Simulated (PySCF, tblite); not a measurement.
# C26H26N2S: electronic excitations, NMR shifts, part 2 of 2

tblite 0.8.0 and PySCF 2.14.0. Atoms count from 0. The steps go on from the part before.

## 4. NMR shifts: GIAO OPBE/pcSseg-1

Job settings and geometry (Å):

```
{"job": {"kind": "nmr", "basis": "pcSseg-1", "pop": false, "xc": "OPBE"}, "charge": 0, "multiplicity": 1}
C     -8.588564    -1.877079     1.687647
C     -8.442023    -0.376016     1.471010
C     -7.752355    -0.053552     0.147191
C     -7.616331     1.451829    -0.066055
C     -6.990805     1.807896    -1.423064
C     -5.571203     1.347859    -1.506704
C     -5.198930     0.128952    -2.069024
N     -3.954133    -0.300458    -2.088935
C     -3.020019     0.488946    -1.550514
C     -1.669960    -0.017735    -1.549400
C     -0.625291     0.691294    -1.081949
C      0.717483     0.219506    -1.015859
C      1.241963    -1.006678    -1.362699
C      2.609555    -1.121826    -1.104986
C      3.169003     0.011506    -0.560772
C      4.534784     0.231147    -0.141950
C      5.002864     1.547265     0.083013
C      6.279942     1.777851     0.496357
C      7.173927     0.709418     0.723448
C      8.491716     0.914357     1.175273
C      9.343065    -0.136055     1.400643
C     10.740275     0.070359     1.900361
C      8.884532    -1.448388     1.160515
C      7.613420    -1.683379     0.724049
C      6.717531    -0.615215     0.498082
C      5.397335    -0.825954     0.067747
S      1.965629     1.249494    -0.376097
N     -3.263934     1.689736    -1.016050
C     -4.514016     2.098789    -0.994285
H     -7.613706    -2.359705     1.685341
H     -9.069669    -2.079914     2.641863
H     -9.190941    -2.320460     0.897604
H     -7.862553     0.052813     2.291623
H     -9.430368     0.090049     1.485186
H     -6.763261    -0.517299     0.134526
H     -8.331620    -0.485363    -0.672766
H     -8.606209     1.910124    -0.009457
H     -7.005091     1.877786     0.733517
H     -7.025118     2.892630    -1.552868
H     -7.574811     1.345483    -2.222044
H     -5.932491    -0.528013    -2.522712
H     -1.557306    -1.015854    -1.943596
H     -0.812026     1.690847    -0.712714
H      0.650033    -1.798003    -1.785440
H      3.176078    -2.008362    -1.326682
H      4.324784     2.371239    -0.085282
H      6.624920     2.788608     0.658942
H      8.823181     1.929016     1.347478
H     11.460858    -0.360031     1.205442
H     10.871702    -0.424222     2.862926
H     10.961548     1.127983     2.019909
H      9.562209    -2.273701     1.329238
H      7.272810    -2.693752     0.546323
H      5.061121    -1.841891    -0.076366
H     -4.683651     3.074050    -0.551492
```

Level: GIAO OPBE/pcSseg-1 NMR shielding, non-relativistic, gas phase.

Log:

```text
start: PBE on a coarse grid of 45669 points
cycle   1  E = -1511.8440237510  dE =  4.315e+00  |g| = 1.053e+00  |ddm| = 8.031e+00
cycle   2  E = -1511.4439650131  dE =  4.001e-01  |g| = 1.606e+00  |ddm| = 3.346e+00
cycle   3  E = -1512.1159372037  dE = -6.720e-01  |g| = 3.546e-01  |ddm| = 2.354e+00
cycle   4  E = -1512.1491446333  dE = -3.321e-02  |g| = 1.299e-01  |ddm| = 6.105e-01
cycle   5  E = -1512.1530661557  dE = -3.922e-03  |g| = 5.804e-02  |ddm| = 2.044e-01
cycle   6  E = -1512.1537814905  dE = -7.153e-04  |g| = 2.739e-02  |ddm| = 9.056e-02
cycle   7  E = -1512.1539678645  dE = -1.864e-04  |g| = 1.149e-02  |ddm| = 4.436e-02
cycle   8  E = -1512.1540053217  dE = -3.746e-05  |g| = 3.932e-03  |ddm| = 1.755e-02
final grid: 417712 points
cycle   9  E = -1513.4697658264  dE = -3.783e-02  |g| = 6.213e-02  |ddm| = 1.119e+00
cycle  10  E = -1513.4681556265  dE =  1.610e-03  |g| = 9.109e-02  |ddm| = 2.071e-01
cycle  11  E = -1513.4700499469  dE = -1.894e-03  |g| = 3.952e-02  |ddm| = 1.702e-01
cycle  12  E = -1513.4704889982  dE = -4.391e-04  |g| = 1.501e-02  |ddm| = 6.917e-02
cycle  13  E = -1513.4705472484  dE = -5.825e-05  |g| = 5.932e-03  |ddm| = 2.445e-02
cycle  14  E = -1513.4705558745  dE = -8.626e-06  |g| = 2.041e-03  |ddm| = 9.678e-03
cycle  15  E = -1513.4705585679  dE = -2.693e-06  |g| = 6.585e-04  |ddm| = 3.202e-03
cycle  16  E = -1513.4705575534  dE =  1.014e-06  |g| = 3.465e-04  |ddm| = 1.261e-03
cycle  17  E = -1513.4705570767  dE =  4.767e-07  |g| = 1.026e-04  |ddm| = 5.099e-04
cycle  18  E = -1513.4705557674  dE =  1.309e-06  |g| = 3.279e-05  |ddm| = 1.768e-04
converged SCF energy = -1513.4705557674

GIAO shielding tensors (ppm)
atom      isotropic    diamagn.    paramagn.     s11        s22        s33       span
  0 C      170.266     242.905     -72.639    159.121    163.420    188.257     29.136
  1 C      158.885     244.603     -85.718    147.272    156.534    172.849     25.576
  2 C      153.632     247.524     -93.892    134.609    153.533    172.752     38.143
  3 C      150.822     249.169     -98.347    138.708    148.169    165.589     26.881
  4 C      152.193     248.834     -96.641    143.759    149.326    163.494     19.735
  5 C       60.260     282.866    -222.605    -27.569     28.369    179.981    207.550
  6 C       32.484     248.759    -216.276    -66.037     30.680    132.809    198.846
  7 N      -46.301     333.185    -379.486   -298.165   -111.115    270.377    568.543
  8 C       28.491     251.295    -222.805    -40.566      0.656    125.383    165.948
  9 C       61.063     255.042    -193.979    -17.865     65.578    135.476    153.341
 10 C       59.590     253.869    -194.280    -36.553     54.669    160.653    197.206
 11 C       45.016     265.397    -220.381    -11.444     28.479    118.013    129.458
 12 C       64.122     251.608    -187.485     -2.776     45.183    149.960    152.736
 13 C       65.469     254.248    -188.779      0.525     48.662    147.220    146.694
 14 C       40.159     273.361    -233.201    -13.847     26.077    108.248    122.095
 15 C       60.419     248.975    -188.556    -20.241     32.805    168.692    188.932
 16 C       64.144     254.050    -189.906    -26.965     58.387    161.011    187.976
 17 C       61.259     255.177    -193.918    -29.268     53.151    159.894    189.162
 18 C       59.584     253.818    -194.234     -7.609     -2.887    189.247    196.855
 19 C       61.746     237.613    -175.867    -23.785     61.485    147.538    171.323
 20 C       54.487     272.589    -218.102    -36.115     25.329    174.248    210.362
 21 C      162.411     232.196     -69.785    142.368    156.124    188.740     46.372
 22 C       61.157     251.799    -190.642    -34.446     52.760    165.156    199.602
 23 C       60.978     242.025    -181.047    -30.634     53.836    159.731    190.365
 24 C       60.939     255.611    -194.671     -8.118     -0.601    191.538    199.656
 25 C       67.173     259.353    -192.181    -10.980     54.421    158.076    169.056
 26 S      289.977    1064.703    -774.727    179.761    312.354    377.815    198.054
 27 N      -36.127     337.906    -374.034   -285.261   -114.957    291.835    577.096
 28 C       33.979     253.303    -219.324    -64.005     31.184    134.758    198.763
 29 H       30.833      32.584      -1.752     26.307     30.010     36.181      9.874
 30 H       30.457      22.118       8.339     25.777     27.523     38.070     12.292
 31 H       30.756      24.141       6.616     26.925     28.875     36.469      9.544
 32 H       30.524      31.417      -0.893     25.704     30.829     35.040      9.336
 33 H       30.327      23.559       6.768     25.211     30.408     35.362     10.152
 34 H       30.444      37.114      -6.671     24.384     31.070     35.877     11.493
 35 H       30.740      32.009      -1.270     26.569     31.487     34.163      7.593
 36 H       29.920      27.389       2.531     25.004     29.700     35.057     10.052
 37 H       30.387      32.580      -2.193     25.810     30.948     34.404      8.594
 38 H       28.781      29.978      -1.197     24.423     27.284     34.636     10.213
 39 H       29.391      31.899      -2.508     26.432     27.731     34.010      7.578
 40 H       22.982      36.288     -13.306     19.480     21.119     28.348      8.868
 41 H       24.204      37.668     -13.464     20.254     22.322     30.037      9.783
 42 H       23.145      35.487     -12.342     17.833     21.661     29.940     12.107
 43 H       23.734      37.165     -13.431     19.453     25.057     26.691      7.238
 44 H       23.854      39.406     -15.551     18.940     25.253     27.369      8.429
 45 H       23.591      35.967     -12.376     16.978     22.886     30.909     13.932
 46 H       23.703      37.083     -13.380     18.719     24.010     28.381      9.663
 47 H       23.884      35.835     -11.951     19.032     23.347     29.275     10.243
 48 H       28.817      14.783      14.034     24.141     27.457     34.851     10.710
 49 H       28.811      18.154      10.657     24.281     27.306     34.844     10.563
 50 H       29.347      20.722       8.625     24.028     29.296     34.717     10.689
 51 H       23.983      33.163      -9.181     19.603     23.887     28.459      8.855
 52 H       23.647      33.130      -9.483     18.685     23.784     28.472      9.787
 53 H       23.430      40.857     -17.427     16.841     23.081     30.368     13.527
 54 H       22.890      38.002     -15.112     18.404     21.400     28.865     10.460
```

Run time: 79 s. Hardware: 2 threads of Arm Neoverse N1, shared host; peak memory 1.2 GiB.

The references, computed at this level on geometries of the same kind, shield at (ppm): ¹H TMS 31.67, ¹³C TMS 187.5, ¹⁵N NH3 266.3. Their shielding less the atom's gives the shift. The references are single molecules in the gas phase, so shifts against H2O, NH3, PH3, H3PO4 or CFCl3 are not on the usual liquid scales and can be off by tens of ppm. Atoms listed in one row are averaged.

| atoms | environment | σ (ppm) | δ (ppm) |
| --- | --- | --- | --- |
| C8 | substituted aromatic carbon next to a ring nitrogen | 28.5 | 159.0 |
| C6, C28 | aromatic CH next to a ring nitrogen | 33.2 | 154.3 |
| C14 | substituted aromatic carbon next to the ring sulfur | 40.2 | 147.3 |
| C11 | substituted aromatic carbon next to the ring sulfur | 45.0 | 142.5 |
| C20 | substituted aromatic carbon | 54.5 | 133.0 |
| C18 | ring-fusion aromatic carbon | 59.6 | 127.9 |
| C10 | alkene CH | 59.6 | 127.9 |
| C5 | substituted aromatic carbon | 60.3 | 127.2 |
| C15 | substituted aromatic carbon | 60.4 | 127.1 |
| C24 | ring-fusion aromatic carbon | 60.9 | 126.6 |
| C23 | aromatic CH | 61.0 | 126.5 |
| C9 | alkene CH | 61.1 | 126.4 |
| C22 | aromatic CH | 61.2 | 126.3 |
| C17 | aromatic CH | 61.3 | 126.2 |
| C19 | aromatic CH | 61.7 | 125.8 |
| C12 | aromatic CH | 64.1 | 123.4 |
| C16 | aromatic CH | 64.1 | 123.4 |
| C13 | aromatic CH | 65.5 | 122.0 |
| C25 | aromatic CH | 67.2 | 120.3 |
| C3 | sp3 CH2 | 150.8 | 36.7 |
| C4 | sp3 CH2 on an aromatic ring | 152.2 | 35.3 |
| C2 | sp3 CH2 | 153.6 | 33.9 |
| C1 | sp3 CH2 | 158.9 | 28.6 |
| C21 | methyl carbon on an aromatic ring | 162.4 | 25.1 |
| C0 | methyl carbon | 170.3 | 17.2 |
| H40, H54 | hydrogen on an aromatic CH next to a ring nitrogen | 22.94 | 8.74 |
| H42 | hydrogen on an alkene CH | 23.14 | 8.53 |
| H53 | hydrogen on an aromatic CH | 23.43 | 8.24 |
| H45 | hydrogen on an aromatic CH | 23.59 | 8.08 |
| H52 | hydrogen on an aromatic CH | 23.65 | 8.03 |
| H46 | hydrogen on an aromatic CH | 23.70 | 7.97 |
| H43 | hydrogen on an aromatic CH | 23.73 | 7.94 |
| H44 | hydrogen on an aromatic CH | 23.85 | 7.82 |
| H47 | hydrogen on an aromatic CH | 23.88 | 7.79 |
| H51 | hydrogen on an aromatic CH | 23.98 | 7.69 |
| H41 | hydrogen on an alkene CH | 24.20 | 7.47 |
| H48, H49, H50 | hydrogen on a methyl carbon on an aromatic ring | 28.99 | 2.68 |
| H38, H39 | hydrogen on an sp3 CH2 on an aromatic ring | 29.09 | 2.59 |
| H36, H37 | hydrogen on an sp3 CH2 | 30.15 | 1.52 |
| H32, H33 | hydrogen on an sp3 CH2 | 30.43 | 1.25 |

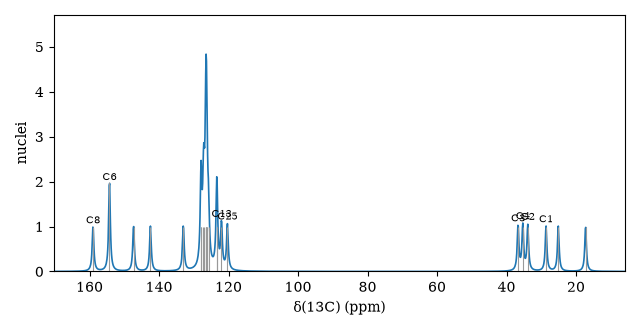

¹³C lines at the computed shifts, without couplings. Lines are broadened to a width of 0.57 ppm (Lorentzian).

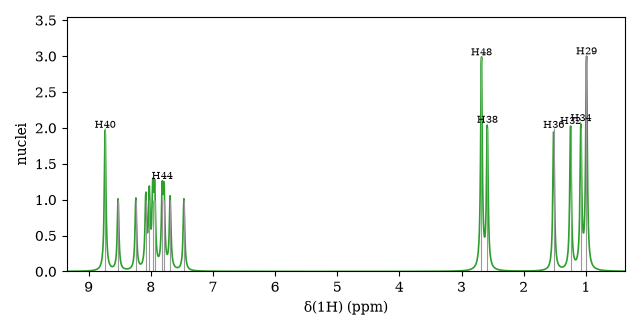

¹H lines at the computed shifts, without couplings. Lines are broadened to a width of 0.03 ppm (Lorentzian).

Ring of atoms C5, C6, N7, C8, N27, C28: NICS(0) -4.2, NICS(1) -8.8, NICS(1)zz -20.7 ppm (means of both faces).

Ring of atoms C11, C12, C13, C14, S26: NICS(0) -8.7, NICS(1) -8.4, NICS(1)zz -17.2 ppm (means of both faces).

Ring of atoms C15, C16, C17, C18, C24, C25: NICS(0) -7.3, NICS(1) -10.0, NICS(1)zz -23.5 ppm (means of both faces).

## 5. Summary of results

This closing draws on all 2 parts.

```
                                                               quantity                                                                                                          value
                                        lowest singlet (wB97X-D/6-31G*)                                                                                    3.63 eV (342 nm), f = 2.210
                                                         lowest triplet                                                                                                        2.13 eV
                                      vertical electron affinity (ΔSCF)                                                                                                        0.47 eV
¹³C shifts against TMS (OPBE/pcSseg-1, means over atoms taken as alike)  159.0, 154.3, 147.3, 142.5, 133.0, 127.9, 127.9, 127.2, 127.1, 126.6, 126.5, 126.4, 126.3, 126.2 ppm and more
 ¹H shifts against TMS (OPBE/pcSseg-1, means over atoms taken as alike)                8.74, 8.53, 8.24, 8.08, 8.03, 7.97, 7.94, 7.82, 7.79, 7.69, 7.47, 2.68, 2.59, 1.52 ppm and more
¹⁵N shifts against NH3 (OPBE/pcSseg-1, means over atoms taken as alike)                                                                                                      307.5 ppm
                                        shieldings of S (OPBE/pcSseg-1)                                                                                                  S26 290.0 ppm
```

In words: The lowest singlet, at 3.63 eV, is HOMO→LUMO 0.91 and is bright. The lowest triplet lies 1.50 eV below the lowest singlet. At OPBE/pcSseg-1: Shielding is most anisotropic at N7, N27 (span 573 ppm, paramagnetic term -377 ppm). NICS(1)zz of -21 ppm above the planar ring from C5 marks a diatropic (aromatic) ring current. NICS(1)zz of -17 ppm above the planar ring from C11 marks a diatropic (aromatic) ring current. NICS(1)zz of -23 ppm above the planar ring from C15 marks a diatropic (aromatic) ring current.
